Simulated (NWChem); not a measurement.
# GeH$_{3}$F: single-point calculation

- system: GeH$_{3}$F
- method: B97-D/6-31G*, RKS, dispersion own D2 (NWChem 7.3.0)

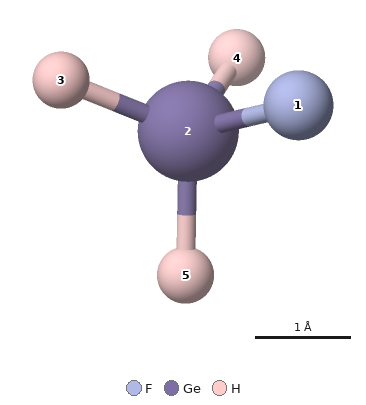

*The structure as given in the input (ball-and-stick view, seen at a tilt; atoms are numbered from 1 in the order of the input). Sticks mark near contacts.*

### Input file
```
start fgeh3
title "FGeH3 B97-D"
memory stack 880 mb heap 220 mb global 1100 mb
geometry units bohr noautosym nocenter noautoz
   F   -1.99649565   0.92415166   2.21184884
   Ge   0.10998206  -0.05075804  -0.12196292
   H    2.49632821  -0.93968521   1.26018276
   H   -1.20526732  -2.19824281  -1.55513122
   H    0.59545270   2.26453440  -1.79493746
end
basis spherical bse
   * library 6-31G*
end
dft
   xc becke97-d
   grid fine
   convergence energy 1e-08
   maxiter 100
   mulliken
   noprint "final vectors analysis"
end
task dft energy
```

Run on 1 thread of Intel Xeon (Emerald Rapids), 16 GiB of memory available, shared host.

Command:
```bash
nwchem fgeh3.nw > fgeh3.out
```

### What the program printed
```
Northwest Computational Chemistry Package (NWChem) 7.3.0
             --------------------------------------------------------

           Job information
           ---------------

    nwchem branch   = 7.3.0
    use scalapack   = T
    input           = fgeh3.nw
    prefix          = fgeh3.
    data base       = ./fgeh3.db
    status          = startup
    nproc           =        1

           Memory information
           ------------------

    heap     =     28835836 doubles =      220.0 Mbytes
    stack    =    115343361 doubles =      880.0 Mbytes
    global   =    144179200 doubles =     1100.0 Mbytes (distinct from heap & stack)
    total    =    288358397 doubles =     2200.0 Mbytes
    verify   = yes
    hardfail = no

           Directory information
           ---------------------

  0 permanent = .
  0 scratch   = .

                                NWChem Input Module
                                -------------------

                                    FGeH3 B97-D
                                    -----------

                             Geometry "geometry" -> ""
                             -------------------------

 Output coordinates in a.u. (scale by  1.000000000 to convert to a.u.)

  No.       Tag          Charge          X              Y              Z
 ---- ---------------- ---------- -------------- -------------- --------------
    1 F                    9.0000    -1.99649565     0.92415166     2.21184884
    2 Ge                  32.0000     0.10998206    -0.05075804    -0.12196292
    3 H                    1.0000     2.49632821    -0.93968521     1.26018276
    4 H                    1.0000    -1.20526732    -2.19824281    -1.55513122
    5 H                    1.0000     0.59545270     2.26453440    -1.79493746

      Atomic Mass
      -----------

      F                 18.998400
      Ge                73.921900
      H                  1.007825

 Effective nuclear repulsion energy (a.u.)     126.6990301684

            Nuclear Dipole moment (a.u.)
            ----------------------------
        X                 Y               Z
 ---------------- ---------------- ----------------
   -12.5625213400     5.8197140400    13.9139402000

            XYZ format geometry
            -------------------
     5
 geometry
 F                    -1.05650008     0.48904003     1.17046008
 Ge                    0.05820000    -0.02686000    -0.06454000
 H                     1.32100009    -0.49726003     0.66686005
 H                    -0.63780004    -1.16326008    -0.82294006
 H                     0.31510002     1.19834008    -0.94984007

 ==============================================================================
                                internuclear distances
 ------------------------------------------------------------------------------
       center one      |      center two      | atomic units |       a.u.
 ------------------------------------------------------------------------------
    2 Ge               |   1 F                |     3.29156  |     3.29156
    3 H                |   2 Ge               |     2.89744  |     2.89744
    4 H                |   2 Ge               |     2.89751  |     2.89751
    5 H                |   2 Ge               |     2.89743  |     2.89743
 ------------------------------------------------------------------------------
                         number of included internuclear distances:          4
 ==============================================================================

 ==============================================================================
                                 internuclear angles
 ------------------------------------------------------------------------------
        center 1       |       center 2       |       center 3       |  degrees
 ------------------------------------------------------------------------------
    1 F                |   2 Ge               |   3 H                |   106.24
    1 F                |   2 Ge               |   4 H                |   106.24
    1 F                |   2 Ge               |   5 H                |   106.26
    3 H                |   2 Ge               |   4 H                |   112.48
    3 H                |   2 Ge               |   5 H                |   112.49
    4 H                |   2 Ge               |   5 H                |   112.50
 ------------------------------------------------------------------------------
                            number of included internuclear angles:          6
 ==============================================================================

 Summary of "ao basis" -> "" (spherical)
 ------------------------------------------------------------------------------
       Tag                 Description            Shells   Functions and Types
 ---------------- ------------------------------  ------  ---------------------
 *                           6-31G*                   on all atoms

                                 NWChem DFT Module
                                 -----------------

                                    FGeH3 B97-D

                      Basis "ao basis" -> "ao basis" (spherical)
                      -----
  [basis functions not shown]

 Summary of "ao basis" -> "ao basis" (spherical)
 ------------------------------------------------------------------------------
       Tag                 Description            Shells   Functions and Types
 ---------------- ------------------------------  ------  ---------------------
 F                           6-31G*                  6       14   3s2p1d
 Ge                          6-31G*                 12       32   5s4p3d
 H                           6-31G*                  2        2   2s

 Summary of "ao basis" -> "ao basis" (spherical)
 ------------------------------------------------------------------------------
       Tag                 Description            Shells   Functions and Types
 ---------------- ------------------------------  ------  ---------------------
 F                           6-31G*                  6       14   3s2p1d
 Ge                          6-31G*                 12       32   5s4p3d
 H                           6-31G*                  2        2   2s

  Caching 1-el integrals
  itol2e modified to match energy
  convergence criterion.
  tol_rho modified to match energy
  convergence criterion.

            General Information
            -------------------
          SCF calculation type: DFT
          Wavefunction type:  closed shell.
          No. of atoms     :     5
          No. of electrons :    44
           Alpha electrons :    22
            Beta electrons :    22
          Charge           :     0
          Spin multiplicity:     1
          Use of symmetry is: off; symmetry adaption is: off
          Maximum number of iterations: 100
          AO basis - number of functions:    52
                     number of shells:    24
          Convergence on energy requested:  1.00D-08
          Convergence on density requested:  1.00D-05
          Convergence on gradient requested:  5.00D-04

              XC Information
              --------------
                   Becke 97-D Method XC Functional
                  Becke 1997-D Exchange Functional  1.000
                Becke 1997-D Correlation Potential  1.000

             Grid Information
             ----------------
          Grid used for XC integration:  fine
          Radial quadrature: Mura-Knowles
          Angular quadrature: Lebedev.
          Tag              B.-S. Rad. Rad. Pts. Rad. Cut. Ang. Pts.
          ---              ---------- --------- --------- ---------
          F                   0.50       70           8.0       590
          Ge                  1.25      140           7.0       974
          H                   0.35       60           8.0       590
          Grid pruning is: on
          Number of quadrature shells:   390
          Spatial weights used:  Erf1

          Convergence Information
          -----------------------
          Convergence aids based upon iterative change in
          total energy or number of iterations.
          Levelshifting, if invoked, occurs when the
          HOMO/LUMO gap drops below (HL_TOL):  1.00D-02
          DIIS, if invoked, will attempt to extrapolate
          using up to (NFOCK): 10 stored Fock matrices.

                    Damping( 0%)  Levelshifting(0.5)       DIIS
                  --------------- ------------------- ---------------
          dE  on:    start            ASAP                start
          dE off:    2 iters        100 iters           100 iters

      Screening Tolerance Information
      -------------------------------
          Density screening/tol_rho:  1.00D-11
          AO Gaussian exp screening on grid/accAOfunc:  18
          CD Gaussian exp screening on grid/accCDfunc:  20
          XC Gaussian exp screening on grid/accXCfunc:  20
          Schwarz screening/accCoul:  1.00D-09

      Dispersion Parameters
      ---------------------

          s6 scale factor :        1.250000000000
              vdW contrib :       -0.002113051142

      Superposition of Atomic Density Guess
      -------------------------------------

 Sum of atomic energies:       -2175.88846611

      Non-variational initial energy
      ------------------------------

 Total energy =   -2176.131843
 1-e energy   =   -3286.990682
 2-e energy   =     984.159809
 HOMO         =      -0.405810
 LUMO         =       0.028909

   Time after variat. SCF:      0.4

     ---------------------------------------------
      Total Density - Mulliken Population Analysis
     ---------------------------------------------

    Atom       Charge   Shell Charges
 -----------   ------   -------------------------------------------------------
    1 F    9     9.69   2.00  0.95  3.49  1.01  2.23  0.01
    2 Ge  32    31.31   2.00  2.00  6.00  2.00  5.99  1.13  1.58  0.17  0.30  6.88  2.97  0.29
    3 H    1     1.00   0.45  0.55
    4 H    1     1.00   0.45  0.55
    5 H    1     1.00   0.45  0.55
   Time prior to 1st pass:      0.4

 Grid_pts file          = ./fgeh3.gridpts.0
 Record size in doubles =  12289        No. of grid_pts per rec  =   3070
 Max. records in memory =    138        Max. recs in file   = *********

           Memory utilization after 1st SCF pass:
           Heap Space remaining (MW):        0.00                  54
          Stack Space remaining (MW):      115.34           115342932

   convergence    iter        energy       DeltaE   RMS-Dens  Diis-err    time
 ---------------- ----- ----------------- --------- --------- ---------  ------
 d= 0,ls=0.0,diis     1  -2179.2965232513 -2.31D+03  3.33D-02  5.54D-01     1.1
 d= 0,ls=0.0,diis     2  -2179.0843797652  2.12D-01  2.10D-02  3.05D+00     1.8
 d= 0,ls=0.0,diis     3  -2179.3612097979 -2.77D-01  2.87D-03  1.72D-02     2.5
 d= 0,ls=0.0,diis     4  -2179.3623891171 -1.18D-03  9.12D-04  7.44D-03     3.2
 d= 0,ls=0.0,diis     5  -2179.3628589355 -4.70D-04  2.34D-04  2.65D-04     3.9
  Resetting Diis
 d= 0,ls=0.0,diis     6  -2179.3628825426 -2.36D-05  4.03D-05  2.87D-06     4.6
 d= 0,ls=0.0,diis     7  -2179.3628829610 -4.18D-07  1.94D-05  2.33D-07     5.3
 d= 0,ls=0.0,diis     8  -2179.3628829006  6.03D-08  1.06D-05  9.81D-07     6.0
 d= 0,ls=0.0,diis     9  -2179.3628829920 -9.13D-08  2.11D-06  6.71D-09     6.7
 d= 0,ls=0.0,diis    10  -2179.3628829933 -1.27D-09  2.36D-07  1.08D-09     7.5

         Total DFT energy =    -2179.362882993251
      One electron energy =    -3289.157262651298
           Coulomb energy =     1074.820232239451
    Exchange-Corr. energy =      -91.722769698648
 Nuclear repulsion energy =      126.699030168386

    Dispersion correction =       -0.002113051142

 Numeric. integr. density =       44.000001570979

     Total iterative time =      7.1s

     ---------------------------------------------
      Total Density - Mulliken Population Analysis
     ---------------------------------------------

    Atom       Charge   Shell Charges
 -----------   ------   -------------------------------------------------------
    1 F    9     9.39   2.00  0.93  3.30  1.04  2.11  0.01
    2 Ge  32    31.71   2.00  2.00  6.00  2.00  5.99  1.29  1.99  0.07  0.17  6.92  2.88  0.41
    3 H    1     0.97   0.50  0.47
    4 H    1     0.97   0.50  0.47
    5 H    1     0.97   0.50  0.47

     -------------------------------------------
      Total Density - Lowdin Population Analysis
     -------------------------------------------

    Atom       Charge   Shell Charges
 -----------   ------   -------------------------------------------------------
    1 F    9     9.26   1.99  0.93  3.18  0.86  2.28  0.02
    2 Ge  32    31.81   2.00  2.00  5.99  1.98  5.90  0.87  1.78  0.33  0.60  6.71  3.03  0.63
    3 H    1     0.98   0.47  0.50
    4 H    1     0.98   0.47  0.50
    5 H    1     0.98   0.47  0.50

 center of mass
 --------------
 x =  -0.29078348 y =   0.13471478 z =   0.32205965

 moments of inertia (a.u.)
 ------------------
         116.981527508626          30.042497706641          71.920091845064
          30.042497706641         167.989274346092         -33.284667860891
          71.920091845064         -33.284667860891         102.214156354314

     Multipole analysis of the density
     ---------------------------------

     L   x y z        total         alpha         beta         nuclear
     -   - - -        -----         -----         ----         -------
     0   0 0 0     -0.000000    -22.000000    -22.000000     44.000000

     1   1 0 0      0.496517      6.529519      6.529519    -12.562521
     1   0 1 0     -0.229630     -3.024672     -3.024672      5.819714
     1   0 0 1     -0.550211     -7.232075     -7.232075     13.913940

     2   2 0 0    -18.189555    -31.244735    -31.244735     44.299915
     2   1 1 0      0.443919      7.788005      7.788005    -15.132091
     2   1 0 1      1.062337     18.641859     18.641859    -36.221380
     2   0 2 0    -17.435749    -18.024048    -18.024048     18.612347
     2   0 1 1     -0.491902     -8.628219     -8.628219     16.764536
     2   0 0 2    -18.407496    -35.071133    -35.071133     51.734770

 Task  times  cpu:        7.5s     wall:        7.5s
 Total times  cpu:        7.5s     wall:        7.5s
```

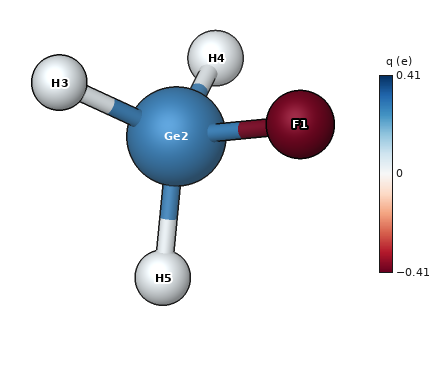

*Mulliken charges, as the colour of each atom (ball-and-stick view, seen at a tilt; atoms are numbered from 1 in the order of the input).*

By element: F −0.39, Ge +0.29 and H +0.03 e.

### Key numbers

- outcome: converged
- total energy: −2179.362883 hartree
- dispersion energy: −0.002113 hartree
- basis functions: 52
- dipole moment: 1.97 D
- wall time: 8.1 s
- peak memory: 0.11 GiB
